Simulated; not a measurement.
# ClF2H3W: molecular dynamics, part 2 of 2

Aim: follow the molecule's vibrations and see whether its bonds hold. The start is relaxed first. Runs: 150 steps of 0.5 fs under a Langevin thermostat at 200 K; 150 steps of 0.5 fs at constant energy, with velocities drawn for 2000 K.

RKS PBE0-D4/def2-SVP. The steps go on from the part before.

## 6. Frames from the trajectory

Positions (Å) and forces (eV/Å):

```xyz
7
time_fs=9.5 T=117 dE=0.0831
W    -0.270   -0.264    0.282   -0.427    0.347   -1.432
F     0.267    0.269    1.966    0.350    0.307    0.665
H     1.349   -0.043   -0.200   -0.638    0.153    0.093
H     0.213    1.308   -0.151   -0.048   -0.601    0.262
F    -2.003    0.279   -0.230    0.444   -0.191    0.311
Cl    0.294   -2.386   -0.321   -0.049    0.058    0.045
H    -0.080    0.162   -1.321    0.367   -0.073    0.057
7
time_fs=19.0 T=152 dE=0.1362
W    -0.258   -0.255    0.274   -0.904   -1.284   -0.728
F     0.284    0.255    1.956    0.315    0.253    0.895
H     1.234    0.058   -0.281    0.868   -0.120    0.074
H     0.303    1.225   -0.006    0.206    0.979   -0.462
F    -1.992    0.271   -0.175   -0.176    0.195   -0.154
Cl    0.272   -2.388   -0.312    0.139   -0.027   -0.102
H     0.078    0.175   -1.341   -0.448    0.004    0.477
7
time_fs=28.0 T=158 dE=0.0845
W    -0.247   -0.253    0.269    0.169    0.588    0.927
F     0.294    0.246    1.986    0.136    0.057   -0.020
H     1.317    0.126   -0.223   -0.168   -0.351    0.087
H     0.312    1.332   -0.047   -0.436   -0.595   -0.026
F    -1.994    0.276   -0.128    0.008    0.075   -0.163
Cl    0.262   -2.383   -0.304    0.151   -0.066   -0.183
H    -0.001    0.186   -1.282    0.139    0.292   -0.623
7
time_fs=37.5 T=73 dE=0.1579
W    -0.241   -0.252    0.268   -1.282   -0.060    0.300
F     0.292    0.213    2.013    0.084    0.103   -0.575
H     1.364    0.031   -0.174   -0.340    0.129   -0.278
H     0.168    1.282   -0.149    0.307    0.353    0.054
F    -2.010    0.284   -0.095    0.530   -0.117    0.100
Cl    0.257   -2.383   -0.296    0.190   -0.081   -0.232
H    -0.161    0.246   -1.377    0.511   -0.326    0.630
7
time_fs=47.0 T=155 dE=0.0719
W    -0.244   -0.259    0.272   -1.143    0.157    0.288
F     0.304    0.169    2.006    0.293    0.289   -0.086
H     1.274    0.014   -0.299    0.399    0.079    0.017
H     0.240    1.309   -0.133   -0.031   -0.365    0.243
F    -2.002    0.294   -0.093    0.322   -0.027   -0.064
Cl    0.252   -2.388   -0.297    0.140   -0.152   -0.209
H    -0.033    0.207   -1.308    0.020    0.018   -0.190
7
time_fs=56.0 T=155 dE=0.1642
W    -0.249   -0.273    0.276    0.409   -0.176    0.128
F     0.318    0.156    2.000    0.216    0.239    0.124
H     1.236    0.055   -0.432    0.125   -0.587    0.543
H     0.416    1.211    0.011   -0.164    0.389   -0.225
F    -1.985    0.295   -0.077   -0.382    0.128   -0.207
Cl    0.239   -2.396   -0.301    0.145   -0.373   -0.261
H     0.001    0.166   -1.312   -0.349    0.380   -0.103
7
time_fs=65.5 T=197 dE=0.1507
W    -0.252   -0.288    0.281    0.650    0.628   -0.275
F     0.340    0.169    1.988    0.122    0.057    0.072
H     1.310   -0.125   -0.296   -0.133    0.018   -0.338
H     0.445    1.204   -0.041   -0.257   -0.205    0.165
F    -1.967    0.286   -0.059   -1.082    0.236   -0.059
Cl    0.227   -2.410   -0.308    0.049   -0.405   -0.140
H    -0.257    0.322   -1.325    0.650   -0.328    0.574
7
time_fs=75.0 T=184 dE=0.2231
W    -0.257   -0.307    0.289   -0.396   -0.435   -0.057
F     0.352    0.172    1.960    0.443    0.301    1.053
H     1.276   -0.311   -0.360    0.099    0.655   -0.179
H     0.361    1.172   -0.114    0.383    0.198    0.495
F    -1.986    0.274   -0.052   -0.520    0.242   -0.144
Cl    0.217   -2.417   -0.313   -0.003   -0.823   -0.094
H    -0.101    0.382   -1.164   -0.006   -0.138   -1.075
```

Reading of run 1. Against a set 200 K the second half averages 157 K, going from 73 to 184 K over that half. The bonds all hold.

## 7. Run 2

150 steps of 0.5 fs at constant energy, with velocities drawn for 2000 K, from the relaxed start. H is given a mass of 2.014 u.

Contents of input.yaml:

```yaml
crystal:
  periodic: [false, false, false]
  atoms:
    - { symbol: W, position_ang: [-0.281353, -0.269804, 0.281353] }
    - { symbol: F, position_ang: [0.258225, 0.285083, 1.984335] }
    - { symbol: H, position_ang: [1.30134, 0.073222, -0.094022] }
    - { symbol: H, position_ang: [0.164421, 1.264284, -0.164421] }
    - { symbol: F, position_ang: [-1.984335, 0.285083, -0.258225] }
    - { symbol: Cl, position_ang: [0.31768, -2.38109, -0.31768] }
    - { symbol: H, position_ang: [0.094022, 0.073222, -1.30134] }
basis:
  gaussian: { orbitals: def2-SVP }
hamiltonian:
  xc: pbe0
  dispersion: d4
md:
  timestep: 0.5
  n_steps: 150
  ensemble: nve
  temperature: 2000.0
  initial_velocities: maxwell_boltzmann
  seed: 59180
  masses: [{ species: H, mass: 2.014 }]
```

Launch:

```sh
$ dft run input.yaml --threads 1 --pin off --max-ram 2048MiB --backend cpu --events-out ev --progress --plain --runs-dir out
```

The log of the run (excerpt; [...] marks lines left out):

```text
Warning: RAYON_NUM_THREADS=1 ignored (pool sized by the plan → 1); use --threads N
[...]
Functional definition: PBE0
[...]
965 factors; integrals over basis functions are off by at most 5.6e-4 eV
[...]
mean field -19815.02155488 eV, -728.1886110380 hartree, gradient 4.7e-5 eV, S^2 0.000000; 0 other end points of the search recorded, 0 dependent functions left out
[...]
reference -19815.02160191 eV, -728.1886127661 hartree; 26, 26 occupied and 67, 67 virtual orbitals, 965 factors
md step     0: t =     0.00 fs  T =  2000.0 K  F+E_penalty+E_count = -19815.15243128 eV  E_kin = 1.292600 eV  conserved = -19813.85983129 eV  (31 SCF iters)
[...]
md step    19: t =     9.50 fs  T =  1416.2 K  F+E_penalty+E_count = -19814.77482784 eV  E_kin = 0.915285 eV  conserved = -19813.85954277 eV  (37 SCF iters, 11 dispersion substeps)
[...]
md step    38: t =    19.00 fs  T =   806.1 K  F+E_penalty+E_count = -19814.37968978 eV  E_kin = 0.521004 eV  conserved = -19813.85868627 eV  (38 SCF iters, 11 dispersion substeps)
[...]
md step    57: t =    28.50 fs  T =   770.5 K  F+E_penalty+E_count = -19814.35666519 eV  E_kin = 0.498000 eV  conserved = -19813.85866519 eV  (36 SCF iters, 11 dispersion substeps)
[...]
md step    74: t =    37.00 fs  T =   589.0 K  F+E_penalty+E_count = -19814.23901198 eV  E_kin = 0.380662 eV  conserved = -19813.85834956 eV  (38 SCF iters, 11 dispersion substeps)
md step    75: t =    37.50 fs  T =   577.0 K  F+E_penalty+E_count = -19814.23122767 eV  E_kin = 0.372901 eV  conserved = -19813.85832626 eV  (39 SCF iters, 11 dispersion substeps)
```

## 8. The output, continued: dynamics from the start

The log, continued (excerpt; [...] marks lines left out):

```text
md step    76: t =    38.00 fs  T =   577.6 K  F+E_penalty+E_count = -19814.23165748 eV  E_kin = 0.373334 eV  conserved = -19813.85832330 eV  (38 SCF iters, 11 dispersion substeps)
[...]
md step    94: t =    47.00 fs  T =   991.4 K  F+E_penalty+E_count = -19814.49967271 eV  E_kin = 0.640751 eV  conserved = -19813.85892126 eV  (37 SCF iters, 11 dispersion substeps)
[...]
md step   112: t =    56.00 fs  T =  1144.1 K  F+E_penalty+E_count = -19814.59848286 eV  E_kin = 0.739402 eV  conserved = -19813.85908103 eV  (38 SCF iters, 11 dispersion substeps)
[...]
md step   130: t =    65.00 fs  T =   701.9 K  F+E_penalty+E_count = -19814.31286369 eV  E_kin = 0.453652 eV  conserved = -19813.85921140 eV  (37 SCF iters, 11 dispersion substeps)
[...]
md step   150: t =    75.00 fs  T =   731.8 K  F+E_penalty+E_count = -19814.33252591 eV  E_kin = 0.472933 eV  conserved = -19813.85959291 eV  (32 SCF iters, 11 dispersion substeps)
Total energy: -19814.33257396 eV, -728.1632914559 hartree
Atom 0 at    -0.212299    -0.281415     0.315606 Å, force    -1.959446     3.876410     1.788172 eV/Å
Atom 1 at     0.068540     0.576461     1.971155 Å, force     0.171365    -0.352102     0.388622 eV/Å
Atom 2 at     1.359318     0.280273     0.047677 Å, force    -0.023770    -0.296033    -0.354767 eV/Å
Atom 3 at     0.222405     1.228355    -0.218042 Å, force    -0.423612     0.367361     0.089023 eV/Å
Atom 4 at    -1.985068    -0.193538    -0.342161 Å, force     0.615710     0.804907     0.158790 eV/Å
Atom 5 at     0.051353    -2.229037    -0.453417 Å, force     1.355157    -4.294677    -1.158549 eV/Å
Atom 6 at     0.158834     0.051832    -1.210764 Å, force     0.264596    -0.105867    -0.911292 eV/Å
Dipole moment:     0.088660    -0.270794     0.095017 e Å
```

It took 15 min on 1 thread of Arm Neoverse V1, shared host; peak memory 0.19 GiB.

## 9. The trajectory

One step in 8; energies are changes from step 0:

| time (fs) | T (K) | potential energy change (meV/atom) | total energy change (meV/atom) |
| --- | --- | --- | --- |
| 0.0 | 2000 | 0.0 | 0.00 |
| 4.0 | 1481 | 48.2 | 0.22 |
| 8.0 | 1457 | 50.2 | 0.05 |
| 12.0 | 1089 | 84.2 | 0.14 |
| 16.0 | 661 | 123.8 | 0.22 |
| 20.0 | 907 | 101.1 | 0.12 |
| 24.0 | 940 | 97.9 | 0.05 |
| 28.0 | 714 | 119.0 | 0.21 |
| 32.0 | 1031 | 89.5 | 0.04 |
| 36.0 | 648 | 125.0 | 0.20 |
| 40.0 | 701 | 120.1 | 0.19 |
| 44.0 | 1135 | 79.9 | 0.04 |
| 48.0 | 904 | 101.4 | 0.22 |
| 52.0 | 1239 | 70.3 | 0.03 |
| 56.0 | 1144 | 79.1 | 0.11 |
| 60.0 | 679 | 122.2 | 0.20 |
| 64.0 | 683 | 121.7 | 0.12 |
| 68.0 | 520 | 136.7 | 0.07 |
| 72.0 | 255 | 161.3 | 0.25 |
| 75.0 | 732 | 117.1 | 0.03 |

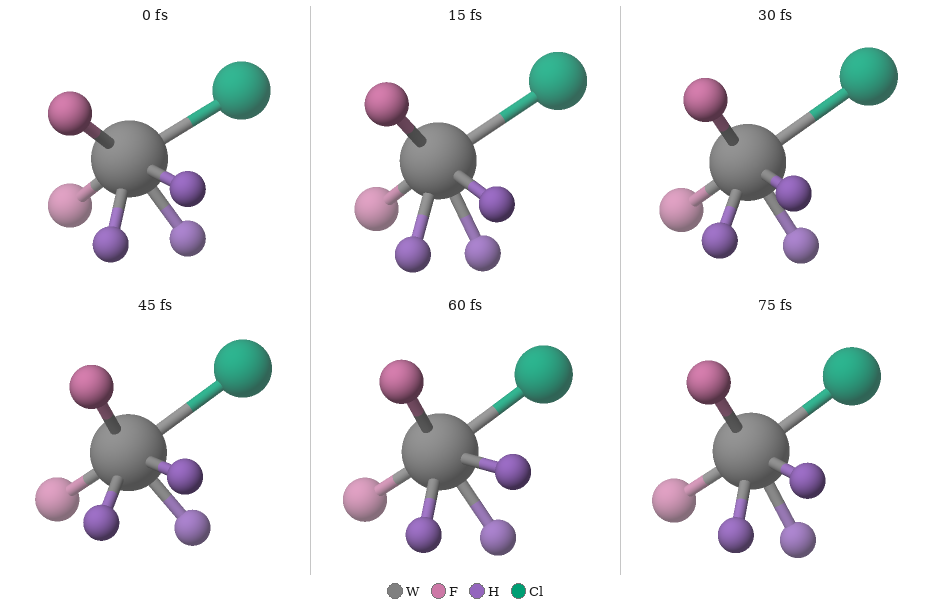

Six frames of the run, seen from a free direction. Sticks join atoms within a bonding distance in each frame.

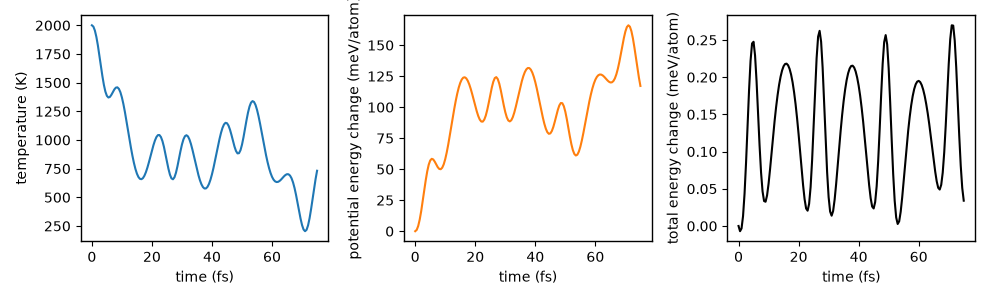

Traces against time; each panel has its own scale.

## 10. Positions and forces

Extended XYZ, with forces in eV/Å:

```xyz
7
time_fs=9.5 T=1416 dE=0.3776
W    -0.271   -0.248    0.297   -0.147   -1.015   -0.883
F     0.250    0.346    1.975   -0.157   -0.173    0.586
H     1.238    0.366   -0.054    0.283   -0.642    0.075
H     0.285    1.294    0.046   -0.433    0.195   -0.479
F    -2.024    0.179   -0.313    0.935   -0.039    0.335
Cl    0.280   -2.494   -0.382   -0.167    1.736    0.422
H     0.169    0.202   -1.241   -0.315   -0.062   -0.056
7
time_fs=19.0 T=806 dE=0.7727
W    -0.261   -0.232    0.310    0.687   -0.162   -2.809
F     0.234    0.399    1.989   -0.349   -0.425    0.416
H     1.275    0.411    0.001   -0.214   -0.592   -0.064
H     0.240    1.379    0.063   -0.494   -0.613   -0.341
F    -2.024    0.073   -0.352    1.157    0.105    0.557
Cl    0.238   -2.566   -0.436   -0.181    2.447    0.733
H     0.169    0.327   -1.337   -0.607   -0.758    1.508
7
time_fs=28.0 T=714 dE=0.8327
W    -0.251   -0.220    0.315   -1.695   -4.670    3.021
F     0.207    0.434    2.018   -0.119   -0.078   -0.205
H     1.289    0.251    0.009    0.534    0.189   -0.562
H     0.032    1.321   -0.063    0.190    0.836   -0.216
F    -1.978   -0.023   -0.369    0.240    0.427    0.221
Cl    0.195   -2.580   -0.471   -0.059    2.531    0.751
H     0.008    0.250   -1.105    0.909    0.765   -3.009
7
time_fs=37.5 T=577 dE=0.9212
W    -0.243   -0.222    0.324    2.010   -0.783   -3.065
F     0.171    0.465    2.041   -0.128   -0.203   -0.651
H     1.399    0.112   -0.139   -0.855    0.124    0.308
H    -0.139    1.413   -0.242    0.370   -0.914    0.524
F    -1.923   -0.107   -0.375   -1.166    0.389    0.018
Cl    0.148   -2.534   -0.490   -0.003    2.221    0.855
H     0.048    0.252   -1.424   -0.227   -0.835    2.011
7
time_fs=47.0 T=991 dE=0.6528
W    -0.229   -0.232    0.323   -1.188   -4.003    2.426
F     0.131    0.488    2.037    0.262    0.309   -0.271
H     1.284    0.054   -0.213    0.868    0.550   -0.013
H    -0.146    1.275   -0.260    0.564    0.900   -0.281
F    -1.916   -0.172   -0.381   -1.212    0.547   -0.149
Cl    0.101   -2.437   -0.489    0.306    1.157    0.578
H     0.051   -0.007   -1.180    0.400    0.539   -2.290
7
time_fs=56.0 T=1144 dE=0.5539
W    -0.219   -0.254    0.325   -0.215    0.742   -2.754
F     0.101    0.520    2.020    0.187   -0.021   -0.195
H     1.347    0.166   -0.228   -0.487   -0.095    0.540
H     0.038    1.313   -0.310   -0.083   -0.605    0.295
F    -1.956   -0.211   -0.389    0.225    0.714    0.512
Cl    0.064   -2.319   -0.474    0.734   -1.101    0.274
H     0.130   -0.142   -1.391   -0.360    0.366    1.328
7
time_fs=65.5 T=701 dE=0.8402
W    -0.210   -0.275    0.321   -2.219    3.451   -0.613
F     0.080    0.553    1.994    0.233   -0.236    0.047
H     1.313    0.269   -0.075    0.275   -0.214   -0.102
H     0.210    1.216   -0.286   -0.416    0.252    0.095
F    -1.990   -0.221   -0.377    0.922    0.803    0.542
Cl    0.042   -2.225   -0.454    1.272   -4.295   -0.825
H     0.130   -0.111   -1.350   -0.067    0.241    0.856
7
time_fs=75.0 T=732 dE=0.8199
W    -0.212   -0.281    0.316   -1.959    3.876    1.788
F     0.069    0.577    1.971    0.171   -0.352    0.389
H     1.359    0.280    0.048   -0.024   -0.296   -0.355
H     0.222    1.228   -0.218   -0.424    0.367    0.089
F    -1.985   -0.194   -0.342    0.616    0.805    0.159
Cl    0.051   -2.229   -0.453    1.355   -4.295   -1.159
H     0.159    0.052   -1.211    0.265   -0.106   -0.911
```

Reading of run 2. The temperature starts at 2000 K and averages 801 K in the second half, where it ranges from 205 to 1339 K. About half is expected from a start at a minimum: kinetic energy passes into potential energy until both shares match. The total energy strays from its start by at most 0.27 meV/atom, 0.3 % of the mean kinetic energy, so a step of 0.5 fs is short enough over this time. The bonding pattern survives the run.

## 11. Results

The summary covers parts 1 to 2.

| quantity | value |
| --- | --- |
| relaxation of the start | 8 moves, 2.866 eV lower |
| run 1: length | 150 steps of 0.5 fs |
| run 1: temperature, first and last step | 171 and 184 K |
| run 1: temperature, second half | mean 157 K, from 53 to 228 K |
| run 1: potential energy, second half | +21 meV/atom from this run's first step |
| run 1: bonds formed or broken | 0 |
| run 2: length | 150 steps of 0.5 fs |
| run 2: temperature, first and last step | 2000 and 732 K |
| run 2: temperature, second half | mean 801 K, from 205 to 1339 K |
| run 2: potential energy, second half | +111 meV/atom from this run's first step |
| run 2: largest change of the total energy | 0.27 meV/atom |
| run 2: bonds formed or broken | 0 |

Mean temperatures of the second halves: 157 K, 801 K. No bond formed or broke in any run. Averages from a run of 75 fs with 7 atoms are rough. The nuclei move classically, without zero-point motion, which matters most for hydrogen.
